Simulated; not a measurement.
# Sn3PbO4: one candidate of a structure search, part 2 of 4

Where does this trial cell of Sn3PbO4 go when cell and atoms are let free?

DFT PBE, scalar-relativistic, plane waves, PAW. Earlier steps stand in the parts before.

## (3) Rough relaxation on the coarse mesh

Input file input.yaml:

```yaml
crystal:
  lattice:
    - [5.51870923, 0.0, 0.0]
    - [0.0, 5.51870923, 0.0]
    - [0.0, 0.0, 4.97297273]
  atoms:
    - { symbol: Sn, position: [0.0, 0.5, 0.2369] }
    - { symbol: Sn, position: [0.5, 0.0, 0.2369] }
    - { symbol: Sn, position: [0.5, 0.5, 0.7631] }
    - { symbol: Pb, position: [0.0, 0.0, 0.7631] }
    - { symbol: O, position: [0.75, 0.25, 0.0] }
    - { symbol: O, position: [0.25, 0.75, 0.0] }
    - { symbol: O, position: [0.75, 0.75, 0.0] }
    - { symbol: O, position: [0.25, 0.25, 0.0] }
basis:
  ecutwfc: 420
kpoints:
  mp_grid: { grid: [4, 4, 4] }
hamiltonian:
  xc: pbe
scf:
  occupations: { method: gaussian, width: 0.1 }
  lower_state_search: "off"
output:
  forces: true
  stress: true
  eigenvalues: true
relax:
  adjacent_minimum: "off"
  f_tol: 0.04
  max_steps: 70
  cell: { stress_tol: 0.4 }
```

On the command line:

```
> dft run input.yaml --threads 1 --pin off --max-ram 2560MiB --backend cpu --events-out ev --progress --plain --runs-dir out
```

What it wrote:

```text
Warning: RAYON_NUM_THREADS=1 ignored (pool sized by the plan → 1); use --threads N
Engine: dft, aarch64-unknown-linux-gnu
Pseudopotentials: kind: paw
Pseudopotential: Sn, paw, valence charge 14, recommended cutoff 420 eV (normal), Sn.paw
Pseudopotential: Pb, paw, valence charge 14, recommended cutoff 420 eV (normal), Pb.paw
Pseudopotential: O, paw, valence charge 6, recommended cutoff 420 eV (normal), O.paw
Functional definition: PBE
  parameter kappa = 0.804
  parameter beta = 0.06672455060314922
  exchange = pbe_x(kappa = kappa, mu = beta*pi^2/3)
  correlation = pbe_c(beta = beta)
Crystal: 8 atoms, lattice volume = 151.458 Å³
Basis set: ecut = 420 eV, 2981 PW (Γ), exchange–correlation on 80×80×72 points (8 copies of the dense FFT grid, shifted against one another)
Bands: 48, of which v1, the nominal top of the filled ones, is band 40 counted from 1 (39 counted from 0)
Symmetry: 8 space group operations
Space group: P4mm (ITA 99), of the structure as read, at distance tolerance 5.3e-5 Å
k-points: 18 of 64 (time reversal used)
Non-local potential: Sn, projectors of the file, l = 0: 2, l = 1: 2, l = 2: 2, l = 3: 2
Non-local potential: Pb, projectors of the file, l = 0: 2, l = 1: 2, l = 2: 2, l = 3: 2
Non-local potential: O, projectors of the file, l = 0: 2, l = 1: 2, l = 2: 1
PAW form: soft (Blöchl's): semilocal exchange-correlation on the pseudo side does not see the compensation charge
PAW one-centre angular grid: Sn, 590 points (default); XC on 64 Gauss nodes
PAW one-centre angular grid: Pb, 590 points (default); XC on 64 Gauss nodes
PAW one-centre angular grid: O, 110 points (default); XC on 64 Gauss nodes
Initial density: superposition of atomic densities (neutral atoms: chi_scale 0, normalization atom), corrected by the library's trained network
Initial wavefunctions: pseudopotential atomic-orbital guess
Functional: x = pbe(κ = 0.804, μ = 0.2195149727645171), c = pbe(β = 0.06672455060314922)
SCF iter   1: F=—  HF=-32248.534970 eV  |F-HF|=—  |Δ(HF+E_count)|=         —  Δρ=1.48e-3  dr2=5.50e-3  ethr=1.77e-3  ⟨swp⟩=6.4  Hψ=3665  notcnv=0
preconditioner: auto → Resta (q_TF=auto, 2.453 Å⁻¹)  ε∞=3.5  [insulator: Δε(μ)=0.519 eV  Ē_g=17.188 eV  σ=0.100 eV  W_gap=1.00  n_scr=30 (ndim 8)  ℏωp=27.0 eV  f_vac=0.027  D(μ)=0.00/eV (n_scr^D=0)  ε∞_Penn≈3.5]
SCF iter   2: F=—  HF=-32248.534504 eV  |F-HF|=—  |Δ(HF+E_count)|=   4.66e-4  Δρ=8.50e-4  dr2=1.87e-3  ethr=6.87e-6  ⟨swp⟩=2.2  Hψ=1671  notcnv=0
SCF iter   3: F=—  HF=-32248.534987 eV  |F-HF|=—  |Δ(HF+E_count)|=   4.83e-4  Δρ=7.53e-4  dr2=8.13e-4  ethr=2.34e-6  ⟨swp⟩=2.9  Hψ=1598  notcnv=0
SCF iter   4: F=—  HF=-32248.534824 eV  |F-HF|=—  |Δ(HF+E_count)|=   1.63e-4  Δρ=1.40e-4  dr2=3.31e-5  ethr=1.02e-6  ⟨swp⟩=2.0  Hψ=1087  notcnv=0
SCF iter   5: F=—  HF=-32248.534676 eV  |F-HF|=—  |Δ(HF+E_count)|=   1.48e-4  Δρ=5.35e-5  dr2=6.26e-6  ethr=4.14e-8  ⟨swp⟩=2.0  Hψ=1533  notcnv=0
SCF iter   6: F=—  HF=-32248.534681 eV  |F-HF|=—  |Δ(HF+E_count)|=   5.47e-6  Δρ=2.47e-5  dr2=1.02e-6  ethr=7.82e-9  ⟨swp⟩=2.0  Hψ=1101  notcnv=0
SCF iter   7: F=-32248.534682 eV  HF=-32248.534682 eV  |F-HF|=3.25e-8  |Δ(HF+E_count)|=   5.13e-7  Δρ=4.12e-6  dr2=3.12e-8  ethr=1.25e-10  ⟨swp⟩=9.1  Hψ=4602  notcnv=0
SCF 1 converged in 7 iterations: F = -32248.534682 eV  dr2 = 3.12e-8
relax step   1: F+E_penalty+E_count = -32248.53468201 eV  Δ(F+E_penalty+E_count) = +0.000e0 eV  max|allowed force component| = 1.358e0 eV/Å  Δτ_max = 0.0000 Å  P = +0.555 GPa  Ω = 151.458 Å³  (7 SCF iters, dr2 threshold 1.00e-7 eV, accepted)
Crystal: 8 atoms, lattice volume = 163.026 Å³
Basis set: ecut = 420 eV, 3221 PW (Γ), exchange–correlation on 80×80×72 points (8 copies of the dense FFT grid, shifted against one another)
Initial density: handed on by an earlier stage of this run
Initial wavefunctions: those handed on with the density
iter 1 solved again at ethr=3.04e-4 eV; its pass at ethr=3.10e-3 eV (dr2=2.43e-1 eV) is discarded
SCF iter   1: F=—  HF=-32248.711938 eV  |F-HF|=—  |Δ(HF+E_count)|=         —  Δρ=1.20e-2  dr2=2.46e-1  ethr=3.04e-4  ⟨swp⟩=1.1  Hψ=4728  notcnv=0
preconditioner: auto → Resta (q_TF=auto, 2.423 Å⁻¹)  ε∞=3.3  [insulator: Δε(μ)=1.212 eV  Ē_g=17.293 eV  σ=0.100 eV  W_gap=1.00  n_scr=32 (ndim 8)  ℏωp=26.0 eV  f_vac=0.058  D(μ)=0.00/eV (n_scr^D=0)  ε∞_Penn≈3.3]
SCF iter   2: F=—  HF=-32248.649349 eV  |F-HF|=—  |Δ(HF+E_count)|=   6.26e-2  Δρ=5.20e-3  dr2=3.78e-2  ethr=3.04e-4  ⟨swp⟩=2.4  Hψ=1586  notcnv=0
SCF iter   3: F=—  HF=-32248.642899 eV  |F-HF|=—  |Δ(HF+E_count)|=   6.45e-3  Δρ=2.96e-3  dr2=1.28e-2  ethr=4.72e-5  ⟨swp⟩=2.0  Hψ=1364  notcnv=0  defer=3
SCF iter   4: F=—  HF=-32248.641065 eV  |F-HF|=—  |Δ(HF+E_count)|=   1.83e-3  Δρ=8.04e-4  dr2=1.24e-3  ethr=1.60e-5  ⟨swp⟩=2.0  Hψ=1148  notcnv=0  defer=3
SCF iter   5: F=—  HF=-32248.641204 eV  |F-HF|=—  |Δ(HF+E_count)|=   1.39e-4  Δρ=1.88e-4  dr2=8.20e-5  ethr=1.55e-6  ⟨swp⟩=2.0  Hψ=1140  notcnv=0  defer=3
SCF iter   6: F=—  HF=-32248.641127 eV  |F-HF|=—  |Δ(HF+E_count)|=   7.73e-5  Δρ=4.49e-5  dr2=4.00e-6  ethr=1.02e-7  ⟨swp⟩=2.8  Hψ=1460  notcnv=0  defer=3
SCF iter   7: F=-32248.641133 eV  HF=-32248.641132 eV  |F-HF|=1.54e-7  |Δ(HF+E_count)|=   5.58e-6  Δρ=1.26e-5  dr2=3.25e-7  ethr=1.00e-9  ⟨swp⟩=10.3  Hψ=4155  notcnv=0
SCF 2 converged in 7 iterations: F = -32248.641133 eV  dr2 = 3.25e-7
relax step   2: F+E_penalty+E_count = -32248.64113265 eV  Δ(F+E_penalty+E_count) = -1.065e-1 eV  max|allowed force component| = 6.918e-1 eV/Å  Δτ_max = 0.1752 Å  P = +0.012 GPa  Ω = 163.026 Å³  energy of the carried Pulay correction = -2.702e-2 eV  (7 SCF iters, dr2 threshold 8.00e-7 eV, accepted)
Crystal: 8 atoms, lattice volume = 155.472 Å³
Basis set: ecut = 420 eV, 3069 PW (Γ), exchange–correlation on 80×80×72 points (8 copies of the dense FFT grid, shifted against one another)
iter 1 solved again at ethr=8.40e-5 eV; its pass at ethr=3.10e-3 eV (dr2=6.72e-2 eV) is discarded
SCF iter   1: F=—  HF=-32248.743262 eV  |F-HF|=—  |Δ(HF+E_count)|=         —  Δρ=7.88e-3  dr2=7.10e-2  ethr=8.40e-5  ⟨swp⟩=2.0  Hψ=4411  notcnv=0
preconditioner: auto → Resta (q_TF=auto, 2.442 Å⁻¹)  ε∞=3.4  [insulator: Δε(μ)=0.444 eV  Ē_g=17.102 eV  σ=0.100 eV  W_gap=1.00  n_scr=30 (ndim 8)  ℏωp=26.6 eV  f_vac=0.033  D(μ)=0.00/eV (n_scr^D=0)  ε∞_Penn≈3.4]
SCF iter   2: F=—  HF=-32248.726285 eV  |F-HF|=—  |Δ(HF+E_count)|=   1.70e-2  Δρ=3.51e-3  dr2=1.17e-2  ethr=8.40e-5  ⟨swp⟩=2.2  Hψ=1587  notcnv=0
SCF iter   3: F=—  HF=-32248.724731 eV  |F-HF|=—  |Δ(HF+E_count)|=   1.55e-3  Δρ=1.90e-3  dr2=4.24e-3  ethr=1.47e-5  ⟨swp⟩=2.6  Hψ=1499  notcnv=0
SCF iter   4: F=—  HF=-32248.724163 eV  |F-HF|=—  |Δ(HF+E_count)|=   5.68e-4  Δρ=4.51e-4  dr2=3.29e-4  ethr=5.30e-6  ⟨swp⟩=2.0  Hψ=1109  notcnv=0
SCF iter   5: F=—  HF=-32248.724107 eV  |F-HF|=—  |Δ(HF+E_count)|=   5.55e-5  Δρ=1.02e-4  dr2=2.02e-5  ethr=4.11e-7  ⟨swp⟩=2.0  Hψ=1124  notcnv=0
SCF iter   6: F=—  HF=-32248.724117 eV  |F-HF|=—  |Δ(HF+E_count)|=   9.79e-6  Δρ=2.11e-5  dr2=8.24e-7  ethr=2.52e-8  ⟨swp⟩=2.3  Hψ=1470  notcnv=0
SCF iter   7: F=-32248.724118 eV  HF=-32248.724118 eV  |F-HF|=3.93e-8  |Δ(HF+E_count)|=   9.91e-7  Δρ=6.30e-6  dr2=6.92e-8  ethr=1.00e-9  ⟨swp⟩=7.2  Hψ=3648  notcnv=0
SCF 3 converged in 7 iterations: F = -32248.724118 eV  dr2 = 6.92e-8
relax step   3: F+E_penalty+E_count = -32248.72411797 eV  Δ(F+E_penalty+E_count) = -8.299e-2 eV  max|allowed force component| = 4.538e-1 eV/Å  Δτ_max = 0.0999 Å  P = -0.825 GPa  Ω = 155.472 Å³  energy of the carried Pulay correction = -9.609e-3 eV  (7 SCF iters, dr2 threshold 8.00e-7 eV, accepted)
Crystal: 8 atoms, lattice volume = 156.554 Å³
Basis set: ecut = 420 eV, 3085 PW (Γ), exchange–correlation on 80×80×72 points (8 copies of the dense FFT grid, shifted against one another)
iter 1 solved again at ethr=6.50e-6 eV; its pass at ethr=3.10e-3 eV (dr2=5.20e-3 eV) is discarded
SCF iter   1: F=—  HF=-32248.739236 eV  |F-HF|=—  |Δ(HF+E_count)|=         —  Δρ=2.10e-3  dr2=5.32e-3  ethr=6.50e-6  ⟨swp⟩=2.0  Hψ=4283  notcnv=0
preconditioner: auto → Resta (q_TF=auto, 2.439 Å⁻¹)  ε∞=3.4  [insulator: Δε(μ)=0.656 eV  Ē_g=17.212 eV  σ=0.100 eV  W_gap=1.00  n_scr=30 (ndim 8)  ℏωp=26.5 eV  f_vac=0.037  D(μ)=0.00/eV (n_scr^D=0)  ε∞_Penn≈3.4]
SCF iter   2: F=—  HF=-32248.737953 eV  |F-HF|=—  |Δ(HF+E_count)|=   1.28e-3  Δρ=1.00e-3  dr2=1.36e-3  ethr=6.50e-6  ⟨swp⟩=2.1  Hψ=1281  notcnv=0
SCF iter   3: F=—  HF=-32248.737739 eV  |F-HF|=—  |Δ(HF+E_count)|=   2.14e-4  Δρ=6.37e-4  dr2=5.11e-4  ethr=1.70e-6  ⟨swp⟩=2.1  Hψ=1242  notcnv=0
SCF iter   4: F=—  HF=-32248.737565 eV  |F-HF|=—  |Δ(HF+E_count)|=   1.74e-4  Δρ=1.33e-4  dr2=2.95e-5  ethr=6.38e-7  ⟨swp⟩=2.0  Hψ=1222  notcnv=0
SCF iter   5: F=—  HF=-32248.737570 eV  |F-HF|=—  |Δ(HF+E_count)|=   4.63e-6  Δρ=3.17e-5  dr2=2.05e-6  ethr=3.69e-8  ⟨swp⟩=2.0  Hψ=1149  notcnv=0
SCF iter   6: F=-32248.737571 eV  HF=-32248.737571 eV  |F-HF|=2.05e-7  |Δ(HF+E_count)|=   1.67e-6  Δρ=8.82e-6  dr2=1.60e-7  ethr=1.00e-9  ⟨swp⟩=7.4  Hψ=3702  notcnv=0
SCF 4 converged in 6 iterations: F = -32248.737571 eV  dr2 = 1.60e-7
relax step   4: F+E_penalty+E_count = -32248.73757149 eV  Δ(F+E_penalty+E_count) = -1.345e-2 eV  max|allowed force component| = 2.138e-2 eV/Å  Δτ_max = 0.0498 Å  P = -0.113 GPa  Ω = 156.554 Å³  energy of the carried Pulay correction = -1.216e-2 eV  (6 SCF iters, dr2 threshold 8.00e-7 eV, accepted)
Initial wavefunctions: pseudopotential atomic-orbital guess (no wavefunctions were taken with the density)
iter 1 solved again at ethr=1.15e-7 eV; its pass at ethr=3.10e-3 eV (dr2=9.23e-5 eV) is discarded
SCF iter   1: F=—  HF=-32248.753646 eV  |F-HF|=—  |Δ(HF+E_count)|=         —  Δρ=3.02e-4  dr2=2.05e-5  ethr=1.15e-7  ⟨swp⟩=3.7  Hψ=5889  notcnv=0
preconditioner: auto → Resta (q_TF=auto, 2.439 Å⁻¹)  ε∞=3.4  [insulator: Δε(μ)=0.654 eV  Ē_g=17.198 eV  σ=0.100 eV  W_gap=1.00  n_scr=30 (ndim 8)  ℏωp=26.5 eV  f_vac=0.037  D(μ)=0.00/eV (n_scr^D=0)  ε∞_Penn≈3.4]
SCF iter   2: F=—  HF=-32248.753863 eV  |F-HF|=—  |Δ(HF+E_count)|=   2.17e-4  Δρ=1.48e-4  dr2=7.80e-6  ethr=2.57e-8  ⟨swp⟩=2.0  Hψ=1314  notcnv=0
SCF iter   3: F=—  HF=-32248.753950 eV  |F-HF|=—  |Δ(HF+E_count)|=   8.69e-5  Δρ=7.14e-5  dr2=1.03e-6  ethr=9.74e-9  ⟨swp⟩=2.0  Hψ=1108  notcnv=0
SCF iter   4: F=—  HF=-32248.753965 eV  |F-HF|=—  |Δ(HF+E_count)|=   1.49e-5  Δρ=3.59e-6  dr2=1.35e-8  ethr=1.29e-9  ⟨swp⟩=2.0  Hψ=1314  notcnv=0
SCF iter   5: F=-32248.753965 eV  HF=-32248.753965 eV  |F-HF|=1.84e-9  |Δ(HF+E_count)|=   1.88e-8  Δρ=8.38e-7  dr2=1.30e-9  ethr=6.40e-12  ⟨swp⟩=6.9  Hψ=3574  notcnv=0
SCF 5 converged in 5 iterations: F = -32248.753965 eV  dr2 = 1.30e-9
relax step   5: F+E_penalty+E_count = -32248.75396482 eV  Δ(F+E_penalty+E_count) = -1.639e-2 eV  max|allowed force component| = 2.326e-2 eV/Å  Δτ_max = 0.0000 Å  P = +0.047 GPa  Ω = 156.554 Å³  stress off target by 3.19e-1 GPa  SCF on the basis re-selected at this cell (its energy is not comparable with the rows above)  (5 SCF iters)
basis re-selected at this cell: Δ(F+E_penalty+E_count) = -1.639e-2 eV, ΔP = +0.160 GPa vs the last step (what re-selecting the basis moved, of the pressure what is left beyond the Pulay correction that the steps carried, after the strain that the cell walked since its last selection, with what the two solves' SCF thresholds leave and, on support functions, any second-order correction that the steps lacked; it is no measure of the basis error at this ecutwfc). This SCF's stress stands 3.19e-1 GPa from its target on what of the cell is left free (relax.cell.stress_tol is 4.00e-1 GPa) and its largest allowed force component is 2.33e-2 eV/Å (relax.f_tol is 4.00e-2 eV/Å): within both
SCF converged after 5 iterations
Free energy (F): -32248.753965 eV
Harris-Foulkes:  -32248.753965 eV  (|F-HF|=1.84e-9)
Internal energy: -32248.753965 eV  (E = F + TS)
E sigma→0 (E₀):  -32248.753965 eV
Entropy (-TS):   -0.000000 eV (-0.000 meV/atom)
Fermi energy:    8.826813 eV
--- Per-component energies (eV) ---
  E_band       = -405.068139
  E_kinetic    = 1545.107842
  E_local      = -6030.921053  (includes V_loc(G=0)·N_el)
  E_nonlocal   = 446.722543
  E_hartree    = 2985.876704
  E_xc         = -1662.550205
  E_vxc        = -795.476519  (∫ρ·V_xc dr)
  E_paw        = -23446.446303  (= ΣΔE_a)
  E_vpaw       = -1542.262691  (= ΣTr[D̂ρ^β])
  E_aug_tail   = 0.009605  (compensation charges beyond the density's cutoff)
  E_ewald      = -6086.553098
  E_smearing   = -0.000000  (= −TS)
  E_closure    = -0.000000  (closes the sum)
  Σ components = -32248.753965   (vs F -32248.753965, Δ=0.00e0)
--- Forces (eV/Å), atoms counted from 1 ---
  atom   1  Sn    -0.00000000     0.00000000    -0.02326180
  atom   2  Sn     0.00000000     0.00000000    -0.02326180
  atom   3  Sn     0.00000000    -0.00000000    -0.01412872
  atom   4  Pb     0.00000000     0.00000000     0.01146905
  atom   5  O     -0.01418030     0.01418030     0.01229874
  atom   6  O      0.01418030    -0.01418030     0.01229874
  atom   7  O     -0.01418030    -0.01418030     0.01229874
  atom   8  O      0.01418030     0.01418030     0.01229874
  max |Σ_I F_I| component: 1.17e-5 eV/Å
--- Stress (GPa, compression-positive) ---
       -0.089506      -0.000000       0.000000
       -0.000000      -0.089506      -0.000000
        0.000000      -0.000000       0.319008
  P = ⅓ Tr σ = 0.0467 GPa (0.467 kbar)
--- Band table (eV; the first three rows and the last of 18) ---
  k-point 0: bands = ["-12.9795", "-12.8911", "-12.8911", "-12.6875", "-12.6730", "-12.6730", "-12.6670", "-12.6622", "-12.6589", "-12.6186", "-12.5981", "-12.5365", "-12.5119", "-12.5119", "-12.4770", "-10.8289", "-9.6508", "-9.6508", "-9.0948", "-8.2703", "-8.2505", "-8.0267", "-8.0267", "-7.7577", "-0.2522", "0.0807", "1.1440", "2.3027", "3.0464", "3.0464", "4.0936", "4.0936", "5.6726", "5.8936", "5.8936", "6.2699", "6.4254", "6.6098", "6.9658", "8.5047", "9.1588", "9.1588", "10.3931", "12.7424", "13.0409", "13.3908", "13.5204", "13.5204"]
  k-point 1: bands = ["-12.9773", "-12.8865", "-12.8865", "-12.6869", "-12.6720", "-12.6720", "-12.6670", "-12.6614", "-12.6585", "-12.6169", "-12.5999", "-12.5382", "-12.5203", "-12.5203", "-12.4774", "-10.8185", "-9.6527", "-9.6527", "-9.0948", "-8.2700", "-8.2471", "-8.0164", "-8.0164", "-7.7585", "-0.3040", "0.1121", "0.5404", "3.0877", "3.0877", "3.4500", "3.9171", "3.9171", "5.6520", "5.8858", "5.8858", "6.0046", "6.4256", "6.6096", "6.6875", "7.8943", "9.8912", "9.8912", "10.1920", "12.4756", "12.4756", "12.6880", "13.5412", "13.7698"]
  k-point 2: bands = ["-12.9751", "-12.8818", "-12.8818", "-12.6863", "-12.6707", "-12.6707", "-12.6670", "-12.6606", "-12.6580", "-12.6151", "-12.6017", "-12.5399", "-12.5289", "-12.5289", "-12.4777", "-10.8080", "-9.6546", "-9.6546", "-9.0949", "-8.2696", "-8.2436", "-8.0061", "-8.0061", "-7.7592", "-0.4237", "0.1443", "0.3176", "3.1295", "3.1295", "3.7603", "3.7603", "4.5096", "5.6308", "5.8770", "5.8776", "5.8776", "6.4256", "6.4367", "6.6092", "6.8890", "10.2262", "11.1731", "11.1731", "12.0402", "12.0402", "12.2853", "12.3529", "12.3529"]
  k-point 17: bands = ["-12.9036", "-12.8725", "-12.8725", "-12.8374", "-12.6794", "-12.6794", "-12.6767", "-12.6693", "-12.6222", "-12.6222", "-12.5903", "-12.5518", "-12.5518", "-12.5241", "-12.4742", "-9.9573", "-9.8376", "-9.8376", "-9.4656", "-8.2630", "-8.2415", "-8.0607", "-8.0277", "-8.0277", "0.3778", "1.4931", "1.4931", "1.5226", "3.7444", "3.7444", "3.9159", "3.9344", "4.1061", "4.3734", "4.5693", "4.5693", "6.4082", "7.2380", "7.2380", "7.2632", "10.7349", "10.9649", "10.9649", "11.3242", "14.0989", "14.0989", "14.1958", "14.3324"]
--- Relaxed structure (4 steps of the walk, 4 accepted, 1 SCFs on fresh bases) ---
  F+E_penalty+E_count = -32248.75396482 eV   max|allowed force component| = 2.326e-2 eV/Å   (the final SCF, on the basis selected at the relaxed cell)
  cell:  # Å, volume = 156.5544 Å³
    - [5.532167139823141, -2.4924376918733336e-35, 3.614034653216333e-33]
    - [-2.4924376918733336e-35, 5.532167139823141, 0.0]
    - [3.2566484347499924e-33, 0.0, 5.11534204698295]
  atoms:
    - { symbol: Sn, position: [4.911484403779602e-21, 0.5, 0.2220055181541318] }
    - { symbol: Sn, position: [0.5, 1.9645937615117012e-20, 0.2220055181541318] }
    - { symbol: Sn, position: [0.5, 0.5, 0.7825512441436042] }
    - { symbol: Pb, position: [4.91148440377688e-21, 1.9645937615117012e-20, 0.7489954351735987] }
    - { symbol: O, position: [0.7461926756961692, 0.2538073243038307, 0.006110571093633423] }
    - { symbol: O, position: [0.2538073243038307, 0.7461926756961692, 0.006110571093633423] }
    - { symbol: O, position: [0.7461926756961692, 0.7461926756961692, 0.0061105710936334235] }
    - { symbol: O, position: [0.2538073243038307, 0.2538073243038307, 0.006110571093633423] }
```

Run time: 61 s. Hardware: 1 thread of Arm Neoverse V2, shared host; peak memory 0.42 GiB.

The steps of the relaxation:

| step | E - E(step 1) (eV/cell) | largest force component (eV/Å) | pressure (GPa) | volume (Å³) |
| --- | --- | --- | --- | --- |
| 1 | 0.0000 | 1.3582 | 0.55 | 151.46 |
| 2 | -0.1065 | 0.6918 | 0.01 | 163.03 |
| 3 | -0.1894 | 0.4538 | -0.82 | 155.47 |
| 4 | -0.2029 | 0.0214 | -0.11 | 156.55 |
| 5 | -0.2193 | 0.0233 | 0.05 | 156.55 |

Step 1 is the start. Step 5 repeats the geometry before it on a plane-wave basis chosen anew for that cell, so its energy need not be comparable with the rows above.

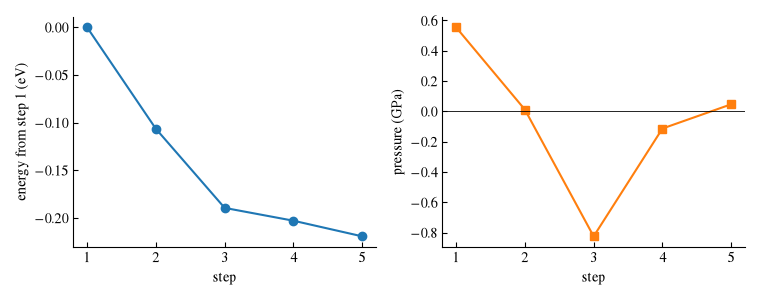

Energy and pressure along the relaxation.

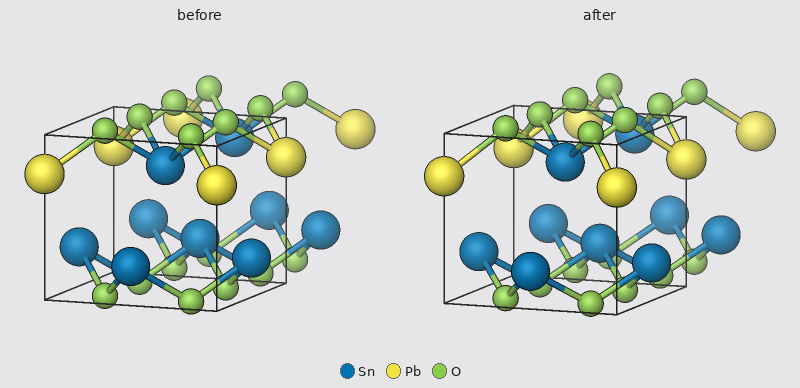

Before and after, at one scale.

|  | before | after | change |
| --- | --- | --- | --- |
| a (Å) | 5.519 | 5.532 | +0.2 % |
| b (Å) | 5.519 | 5.532 | +0.2 % |
| c (Å) | 4.973 | 5.115 | +2.9 % |
| volume (Å³/atom) | 18.93 | 19.57 | +3.4 % |
| shortest distance (Å) | 2.279 | 2.240 | -1.7 % |
| space group (0.01 Å) | P4mm | P4mm | same |

Forces and stress were held to the start's 8 operations: a distortion of lower symmetry was not tested.

[end of part 2 of 4]
